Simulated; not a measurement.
# YCu (CsCl type): from the first guess to the electronic structure

Task: find the zero-pressure cell of YCu (CsCl type) and describe its electrons. This structure was made by substitution into a known type, so it needn't be the compound's stable form.

Computed with an electronic-structure code (DFT r²SCAN, scalar-relativistic, plane waves, PAW (the target; the first runs use scalar-relativistic PBE), unless a step's input says otherwise).

2 further runs of the same task are left out: 2 that didn't finish. Runs told in other sessions of the task aren't counted.

**1. The structure to begin with**

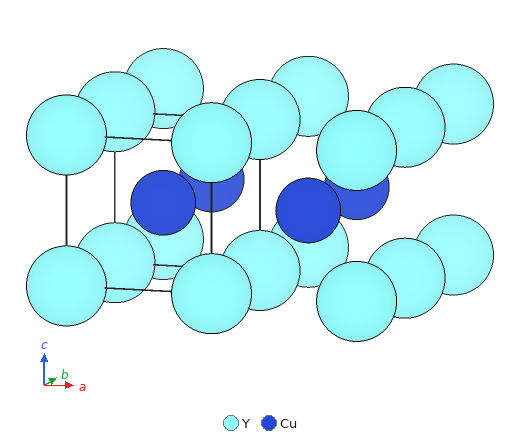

Start, viewed slightly off an axis; yttrium light teal, copper blue. 2×2×1 cells are drawn. Atoms on the faces are drawn again on the opposite ones.

Coordinates:

```xyz
2
Lattice="3.4745 0.0000 0.0000 0.0000 3.4745 0.0000 0.0000 0.0000 3.4745" Properties=species:S:1:pos:R:3 pbc="T T T"
Y     0.0000    0.0000    0.0000
Cu    1.7372    1.7372    1.7372
```

**2. At the starting volume (PBE, 6×6×6 mesh)**

Input file input.yaml:

```yaml
crystal:
  lattice:
    - [3.474481057, 0.0, 0.0]
    - [0.0, 3.474481057, 0.0]
    - [0.0, 0.0, 3.474481057]
  atoms:
    - { symbol: "Y", position: [0.0, 0.0, 0.0] }
    - { symbol: Cu, position: [0.5, 0.5, 0.5] }
basis:
  ecutwfc: 420
  ecutrho_ratio: 4
kpoints:
  mp_grid: { grid: [6, 6, 6] }
hamiltonian:
  xc: pbe
scf:
  occupations: { method: gaussian, width: 0.05 }
output:
  forces: true
  stress: true
  eigenvalues: true
```

Started as:

```sh
> dft run input.yaml --threads 2 --pin off --max-ram 2662MiB --backend cpu --events-out ev --progress --plain --runs-dir out
```

Output (excerpt; [...] marks lines left out):

```text
Warning: RAYON_NUM_THREADS=2 ignored (pool sized by the plan → 2); use --threads N
[...]
Pseudopotentials: kind: paw
Pseudopotential: Y, paw, valence charge 11, recommended cutoff 420 eV (normal), Y.paw
Pseudopotential: Cu, paw, valence charge 19, recommended cutoff 420 eV (normal), Cu.paw
Functional definition: PBE
[...]
Crystal: 2 atoms, lattice volume = 41.944 Å³
Basis set: ecut = 420 eV, 799 PW (Γ), exchange–correlation on 48×48×48 points (8 copies of the dense FFT grid, shifted against one another)
Bands: 19, of which v1, the nominal top of the filled ones, is band 15 counted from 1 (14 counted from 0)
Symmetry: 48 space group operations
Space group: Pm-3m (ITA 221), of the structure as read, at distance tolerance 3.5e-5 Å
k-points: 20 of 216
[...]
SCF iter   1: F=—  HF=-10474.357588 eV  |F-HF|=—  |Δ(HF+E_count)|=         —  Δρ=1.47e-3  dr2=5.66e-4  ethr=1.77e-3  ⟨swp⟩=5.4  Hψ=1616  notcnv=0
[...]
SCF iter   6: F=-10474.358468 eV  HF=-10474.358468 eV  |F-HF|=3.16e-9  |Δ(HF+E_count)|=   1.25e-7  Δρ=3.04e-6  dr2=6.21e-9  ethr=3.33e-10  ⟨swp⟩=5.2  Hψ=1533  notcnv=0
[...]
SCF converged after 6 iterations
Free energy (F): -10474.358468 eV
[...]
E sigma→0 (E₀):  -10474.357781 eV
Entropy (-TS):   -0.001373 eV (-0.686 meV/atom)
Fermi energy:    12.070706 eV
[...]
--- Forces (eV/Å), atoms counted from 1 ---
  atom   1  Y     -0.00000000     0.00000000    -0.00000000
  atom   2  Cu     0.00000000    -0.00000000     0.00000000
[...]
--- Stress (GPa, compression-positive) ---
        0.602629      -0.000000       0.000000
        0.000000       0.602629       0.000000
        0.000000       0.000000       0.602629
  P = ⅓ Tr σ = 0.6026 GPa (6.026 kbar)
--- Band table (eV; the first three rows and the last of 20) ---
  k-point 0: bands = ["-100.5219", "-57.8839", "-57.8839", "-57.8839", "-30.4583", "-10.2766", "-10.2766", "-10.2766", "5.7755", "8.6991", "8.6991", "9.4245", "9.4245", "9.4245", "12.7254", "12.7254", "16.9324", "16.9324", "16.9324"]
[...]
```

Wall time 0.66 s (2 threads of Arm Neoverse V1, shared host); peak memory 0.29 GiB.

Result: volume 20.972 Å³/atom, pressure 0.60 GPa, metallic.

**3. Next volume: 21.056 Å³/atom (PBE, 6×6×6 mesh)**

input.yaml, as its differences from that of step 2:

```diff
@@ -2,5 +2,5 @@
   lattice:
-    - [3.474481057, 0.0, 0.0]
-    - [0.0, 3.474481057, 0.0]
-    - [0.0, 0.0, 3.474481057]
+    - [3.4791277767, 0.0, 0.0]
+    - [0.0, 3.4791277767, 0.0]
+    - [0.0, 0.0, 3.4791277767]
   atoms:
```

Started as:

```sh
> dft run input.yaml --threads 2 --pin off --max-ram 2662MiB --backend cpu --events-out ev --progress --plain --runs-dir out
```

Output (excerpt; [...] marks lines left out):

```text
Warning: RAYON_NUM_THREADS=2 ignored (pool sized by the plan → 2); use --threads N
[...]
[... 4 set-up lines as earlier in the session ...]
[...]
Crystal: 2 atoms, lattice volume = 42.113 Å³
Basis set: ecut = 420 eV, 799 PW (Γ), exchange–correlation on 48×48×48 points (8 copies of the dense FFT grid, shifted against one another)
Bands: 19, of which v1, the nominal top of the filled ones, is band 15 counted from 1 (14 counted from 0)
[... 2 set-up lines as earlier in the session ...]
k-points: 20 of 216
[...]
SCF iter   1: F=—  HF=-10474.358041 eV  |F-HF|=—  |Δ(HF+E_count)|=         —  Δρ=1.46e-3  dr2=5.75e-4  ethr=1.77e-3  ⟨swp⟩=5.5  Hψ=1613  notcnv=0
[...]
SCF iter   6: F=-10474.358940 eV  HF=-10474.358940 eV  |F-HF|=4.26e-9  |Δ(HF+E_count)|=   1.24e-7  Δρ=2.91e-6  dr2=5.77e-9  ethr=3.33e-10  ⟨swp⟩=5.2  Hψ=1533  notcnv=0
[...]
SCF converged after 6 iterations
Free energy (F): -10474.358940 eV
[...]
E sigma→0 (E₀):  -10474.358252 eV
Entropy (-TS):   -0.001377 eV (-0.689 meV/atom)
Fermi energy:    12.012559 eV
[...]
--- Forces (eV/Å), atoms counted from 1 ---
  atom   1  Y     -0.00000000     0.00000000     0.00000000
  atom   2  Cu     0.00000000    -0.00000000     0.00000000
[...]
--- Stress (GPa, compression-positive) ---
        0.310839       0.000000       0.000000
        0.000000       0.310839       0.000000
        0.000000       0.000000       0.310839
  P = ⅓ Tr σ = 0.3108 GPa (3.108 kbar)
--- Band table (eV; the first three rows and the last of 20) ---
  k-point 0: bands = ["-100.5716", "-57.9337", "-57.9337", "-57.9337", "-30.5279", "-10.3471", "-10.3471", "-10.3471", "5.7303", "8.6550", "8.6550", "9.3748", "9.3748", "9.3748", "12.6664", "12.6664", "16.8544", "16.8544", "16.8544"]
[...]
```

Wall time 0.66 s (2 threads of Arm Neoverse V1, shared host); peak memory 0.29 GiB.

In short: volume 21.056 Å³/atom, pressure 0.31 GPa, a metal on this mesh.

**4. First run at r²SCAN**

input.yaml, as its differences from that of step 3:

```diff
@@ -9,8 +9,8 @@
 basis:
-  ecutwfc: 420
+  ecutwfc: 500
   ecutrho_ratio: 4
 kpoints:
-  mp_grid: { grid: [6, 6, 6] }
+  mp_grid: { grid: [10, 10, 10] }
 hamiltonian:
-  xc: pbe
+  xc: r2scan
 scf:
```

Started as:

```sh
> dft run input.yaml --threads 2 --pin off --max-ram 2662MiB --backend cpu --events-out ev --progress --plain --runs-dir out
```

Output (excerpt; [...] marks lines left out):

```text
Warning: RAYON_NUM_THREADS=2 ignored (pool sized by the plan → 2); use --threads N
[...]
[... 1 set-up line as earlier in the session ...]
Pseudopotential: Y, paw, valence charge 11, recommended cutoff 500 eV (meta_gga), Y.paw
Pseudopotential: Cu, paw, valence charge 19, recommended cutoff 500 eV (meta_gga), Cu.paw
Functional definition: r2SCAN
[...]
Crystal: 2 atoms, lattice volume = 42.113 Å³
Basis set: ecut = 500 eV, 1045 PW (Γ), exchange–correlation on 108×108×108 points (64 copies of the dense FFT grid, shifted against one another)
Bands: 19, of which v1, the nominal top of the filled ones, is band 15 counted from 1 (14 counted from 0)
[... 2 set-up lines as earlier in the session ...]
k-points: 56 of 1000
[...]
SCF iter   1: F=—  HF=-10491.430887 eV  |F-HF|=—  |Δ(HF+E_count)|=         —  Δρ=2.87e-2  dr2=2.77e-1  dr2_τ=4.84e-3  ethr=1.77e-3  ⟨swp⟩=5.6  Hψ=4412  notcnv=0
[...]
SCF iter   9: F=-10491.424984 eV  HF=-10491.424984 eV  |F-HF|=3.08e-8  |Δ(HF+E_count)|=   1.64e-7  Δρ=9.39e-6  dr2=4.33e-8  dr2_τ=1.20e-10  ethr=3.33e-10  ⟨swp⟩=4.2  Hψ=4181  notcnv=0
[...]
SCF converged after 9 iterations
Free energy (F): -10491.424984 eV
[...]
E sigma→0 (E₀):  -10491.424752 eV
Entropy (-TS):   -0.000463 eV (-0.231 meV/atom)
Fermi energy:    12.162840 eV
[...]
--- Forces (eV/Å), atoms counted from 1 ---
  atom   1  Y     -0.00000000    -0.00000000    -0.00000000
  atom   2  Cu     0.00000000    -0.00000000     0.00000000
[...]
--- Stress (GPa, compression-positive) ---
       -0.821181       0.000000       0.000000
        0.000000      -0.821181       0.000000
        0.000000       0.000000      -0.821181
  P = ⅓ Tr σ = -0.8212 GPa (-8.212 kbar)
--- Band table (eV; the first three rows and the last of 56) ---
  k-point 0: bands = ["-104.4779", "-60.2872", "-60.2872", "-60.2872", "-32.1339", "-11.2833", "-11.2833", "-11.2833", "5.3521", "8.4757", "8.4757", "9.2262", "9.2262", "9.2262", "12.8263", "12.8263", "17.1535", "17.1535", "17.1535"]
[...]
```

Wall time 3.9 s (2 threads of Arm Neoverse V1, shared host); peak memory 0.43 GiB.

This gives: volume 21.056 Å³/atom, pressure -0.82 GPa, no gap.

**5. Stepping to 20.941 Å³/atom**

input.yaml, as its differences from that of step 4:

```diff
@@ -2,5 +2,5 @@
   lattice:
-    - [3.4791277767, 0.0, 0.0]
-    - [0.0, 3.4791277767, 0.0]
-    - [0.0, 0.0, 3.4791277767]
+    - [3.4727672819, 0.0, 0.0]
+    - [0.0, 3.4727672819, 0.0]
+    - [0.0, 0.0, 3.4727672819]
   atoms:
```

Started as:

```sh
> dft run input.yaml --threads 2 --pin off --max-ram 2662MiB --backend cpu --events-out ev --progress --plain --runs-dir out
```

Output (excerpt; [...] marks lines left out):

```text
Warning: RAYON_NUM_THREADS=2 ignored (pool sized by the plan → 2); use --threads N
[...]
[... 4 set-up lines as earlier in the session ...]
[...]
Crystal: 2 atoms, lattice volume = 41.882 Å³
Basis set: ecut = 500 eV, 1045 PW (Γ), exchange–correlation on 108×108×108 points (64 copies of the dense FFT grid, shifted against one another)
Bands: 19, of which v1, the nominal top of the filled ones, is band 15 counted from 1 (14 counted from 0)
[... 2 set-up lines as earlier in the session ...]
k-points: 56 of 1000
[...]
SCF iter   1: F=—  HF=-10491.430750 eV  |F-HF|=—  |Δ(HF+E_count)|=         —  Δρ=2.87e-2  dr2=2.75e-1  dr2_τ=4.87e-3  ethr=1.77e-3  ⟨swp⟩=5.6  Hψ=4423  notcnv=0
[...]
SCF iter   9: F=-10491.425873 eV  HF=-10491.425873 eV  |F-HF|=3.63e-8  |Δ(HF+E_count)|=   1.42e-7  Δρ=1.02e-5  dr2=5.16e-8  dr2_τ=1.59e-10  ethr=3.33e-10  ⟨swp⟩=4.3  Hψ=4158  notcnv=0
[...]
SCF converged after 9 iterations
Free energy (F): -10491.425873 eV
[...]
E sigma→0 (E₀):  -10491.425643 eV
Entropy (-TS):   -0.000460 eV (-0.230 meV/atom)
Fermi energy:    12.241298 eV
[...]
--- Forces (eV/Å), atoms counted from 1 ---
  atom   1  Y     -0.00000000    -0.00000000    -0.00000000
  atom   2  Cu     0.00000000    -0.00000000    -0.00000000
[...]
--- Stress (GPa, compression-positive) ---
       -0.420963       0.000000       0.000000
       -0.000000      -0.420963       0.000000
        0.000000       0.000000      -0.420963
  P = ⅓ Tr σ = -0.4210 GPa (-4.210 kbar)
--- Band table (eV; the first three rows and the last of 56) ---
  k-point 0: bands = ["-104.4103", "-60.2194", "-60.2194", "-60.2194", "-32.0380", "-11.1862", "-11.1862", "-11.1862", "5.4140", "8.5353", "8.5353", "9.2935", "9.2935", "9.2935", "12.9073", "12.9073", "17.2605", "17.2605", "17.2605"]
[...]
```

Run time: 4.1 s. Hardware: 2 threads of Arm Neoverse V1, shared host; peak memory 0.43 GiB.

Result: volume 20.941 Å³/atom, pressure -0.42 GPa, a metal on this mesh.

**6. Next volume: 20.823 Å³/atom**

input.yaml, as its differences from that of step 5:

```diff
@@ -2,5 +2,5 @@
   lattice:
-    - [3.4727672819, 0.0, 0.0]
-    - [0.0, 3.4727672819, 0.0]
-    - [0.0, 0.0, 3.4727672819]
+    - [3.46625452, 0.0, 0.0]
+    - [0.0, 3.46625452, 0.0]
+    - [0.0, 0.0, 3.46625452]
   atoms:
```

Started as:

```sh
> dft run input.yaml --threads 2 --pin off --max-ram 2662MiB --backend cpu --events-out ev --progress --plain --runs-dir out
```

Output (excerpt; [...] marks lines left out):

```text
Warning: RAYON_NUM_THREADS=2 ignored (pool sized by the plan → 2); use --threads N
[...]
[... 4 set-up lines as earlier in the session ...]
[...]
Crystal: 2 atoms, lattice volume = 41.647 Å³
Basis set: ecut = 500 eV, 1021 PW (Γ), exchange–correlation on 108×108×108 points (64 copies of the dense FFT grid, shifted against one another)
Bands: 19, of which v1, the nominal top of the filled ones, is band 15 counted from 1 (14 counted from 0)
[... 2 set-up lines as earlier in the session ...]
k-points: 56 of 1000
[...]
SCF iter   1: F=—  HF=-10491.430023 eV  |F-HF|=—  |Δ(HF+E_count)|=         —  Δρ=2.87e-2  dr2=2.73e-1  dr2_τ=4.90e-3  ethr=1.77e-3  ⟨swp⟩=5.6  Hψ=4413  notcnv=0
[...]
SCF iter   9: F=-10491.426199 eV  HF=-10491.426199 eV  |F-HF|=3.90e-8  |Δ(HF+E_count)|=   1.45e-7  Δρ=1.06e-5  dr2=5.54e-8  dr2_τ=1.78e-10  ethr=3.33e-10  ⟨swp⟩=4.2  Hψ=4153  notcnv=0
[...]
SCF converged after 9 iterations
Free energy (F): -10491.426199 eV
[...]
E sigma→0 (E₀):  -10491.425969 eV
Entropy (-TS):   -0.000459 eV (-0.230 meV/atom)
Fermi energy:    12.322006 eV
[...]
--- Forces (eV/Å), atoms counted from 1 ---
  atom   1  Y     -0.00000000    -0.00000000    -0.00000000
  atom   2  Cu     0.00000000    -0.00000000     0.00000000
[...]
--- Stress (GPa, compression-positive) ---
       -0.000773      -0.000000       0.000000
        0.000000      -0.000773       0.000000
        0.000000       0.000000      -0.000773
  P = ⅓ Tr σ = -0.0008 GPa (-0.008 kbar)
--- Band table (eV; the first three rows and the last of 56) ---
  k-point 0: bands = ["-104.3406", "-60.1495", "-60.1495", "-60.1495", "-31.9392", "-11.0861", "-11.0861", "-11.0861", "5.4779", "8.5968", "8.5968", "9.3629", "9.3629", "9.3629", "12.9909", "12.9909", "17.3707", "17.3707", "17.3707"]
[...]
```

It took 3.9 s on 2 threads of Arm Neoverse V1, shared host; peak memory 0.43 GiB.

In short: volume 20.823 Å³/atom, pressure 0.00 GPa, a metal on this mesh.

**7. The volume search in one table**

| step | level | mesh | relaxed | volume (Å³/atom) | pressure (GPa) |
| --- | --- | --- | --- | --- | --- |
| 2 | PBE | 6×6×6 | nothing | 20.972 | 0.60 |
| 3 | PBE | 6×6×6 | nothing | 21.056 | 0.31 |
| 4 | r²SCAN | 10×10×10 | nothing | 21.056 | -0.82 |
| 5 | r²SCAN | 10×10×10 | nothing | 20.941 | -0.42 |
| 6 | r²SCAN | 10×10×10 | nothing | 20.823 | 0.00 |

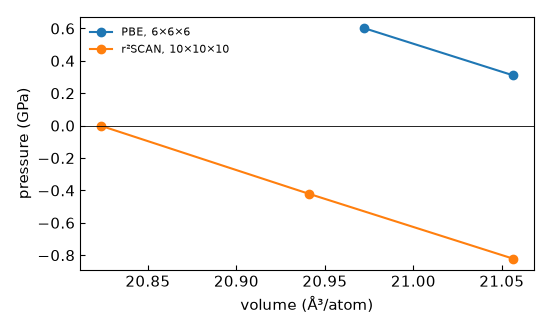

Pressure against volume, run by run.

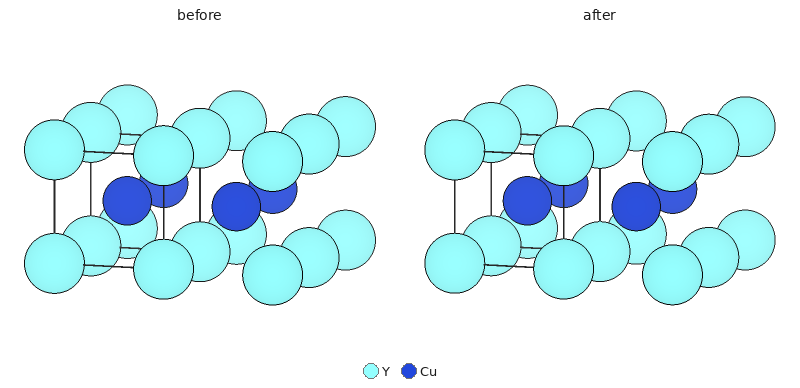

Before and after, drawn at the same scale.

How the cell compares, before and after:

| cell as typed | before | after | change |
| --- | --- | --- | --- |
| a (Å) | 3.474 | 3.466 | -0.2 % |
| b (Å) | 3.474 | 3.466 | -0.2 % |
| c (Å) | 3.474 | 3.466 | -0.2 % |
| volume (Å³/atom) | 20.972 | 20.823 | -0.7 % |
| shortest distance (Å) | 3.009 | 3.002 | -0.2 % |
| space group | Pm-3m | Pm-3m | same |

(Continued in part 2 of 2.)
